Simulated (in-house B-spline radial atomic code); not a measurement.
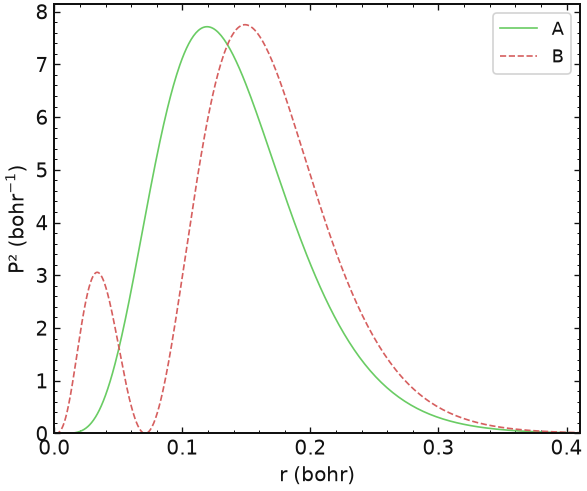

System: the polonium ion Po⁶⁵⁺, configuration [Ar] 3d1 (high spin). All numbers are computed, not measured: scalar-relativistic (spin-free one-electron X2C) PW91, spin-polarised, spherical fractional occupations, Fermi nucleus, basis-set limit (an in-house B-spline radial code). Radial functions and radii carry no picture-change correction.

The plot shows the radial probability densities P² of 3d up and 3p up.

Question: Which curve belongs to which orbital?

Answer: A is 3d up; B is 3p up. 3d up: outer maximum at 0.119 bohr, ⟨r⟩ = 0.141 bohr, 0 nodes, eigenvalue −7194 eV; 3p up: outer maximum at 0.149 bohr, ⟨r⟩ = 0.158 bohr, 1 node, eigenvalue −7788 eV.

The run behind this took 0.15 s of wall time on one thread (processor not recorded).
